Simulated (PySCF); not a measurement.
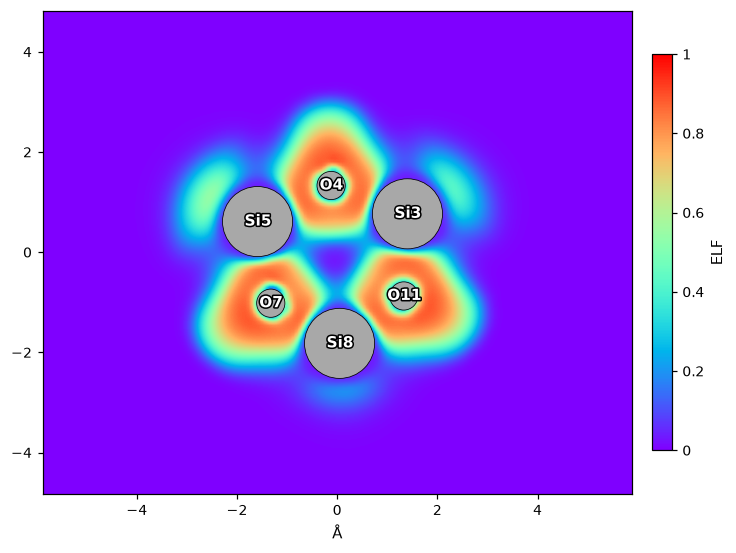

Figure. C₂H₈F₂O₃Si₄. ELF on the plane of atoms Si3, O11 and Si8. Grey discs cover the atomic cores.

Geometry: GFN2-xTB.

Method: PBE0/6-31G*, SCF density, gas phase, non-relativistic in PySCF.

```yaml
atoms:
  - { symbol: C, position_ang: [2.6422, 1.3087, -0.0182] }
  - { symbol: C, position_ang: [1.6416, 1.6201, -0.8300] }
  - { symbol: Si, position_ang: [0.5074, 0.3698, -1.6492] }
  - { symbol: O, position_ang: [-0.9938, 0.5481, -1.0474] }
  - { symbol: Si, position_ang: [-1.9359, -0.3820, -0.0859] }
  - { symbol: Si, position_ang: [-2.0673, 0.6263, 1.9672] }
  - { symbol: O, position_ang: [-1.1369, -1.8097, 0.1337] }
  - { symbol: Si, position_ang: [0.3103, -2.2446, -0.3647] }
  - { symbol: F, position_ang: [1.2087, -2.5499, 0.9097] }
  - { symbol: F, position_ang: [0.2053, -3.5847, -1.2048] }
  - { symbol: O, position_ang: [1.0343, -1.1310, -1.2432] }
  - { symbol: H, position_ang: [3.2755, 2.0558, 0.4361] }
  - { symbol: H, position_ang: [2.8683, 0.2822, 0.2209] }
  - { symbol: H, position_ang: [1.4553, 2.6635, -1.0505] }
  - { symbol: H, position_ang: [0.3848, 0.3485, -3.0977] }
  - { symbol: H, position_ang: [-3.0398, -0.7716, -0.9630] }
  - { symbol: H, position_ang: [-2.8366, -0.1726, 2.9305] }
  - { symbol: H, position_ang: [-2.7603, 1.9192, 1.8668] }
  - { symbol: H, position_ang: [-0.7731, 0.9131, 2.6125] }
```

Interpret the plot.

The plane passes through Si and O nuclei.
Si–O (1.59 Å): the ELF peaks at about 0.85 between the atoms (a polar covalent bond).
Si–O (1.64 Å): the ELF peaks at about 0.85 between the atoms (a polar covalent bond).
The ELF also peaks beside O7, O11 and O4, away from the bonds: lone-pair regions.

Run time: the PBE0/6-31G* NMR shielding run behind this (19 atoms in its input) took 57 s on one thread of Arm Neoverse V2, with a peak memory of 0.92 GiB. The host was shared with other jobs.
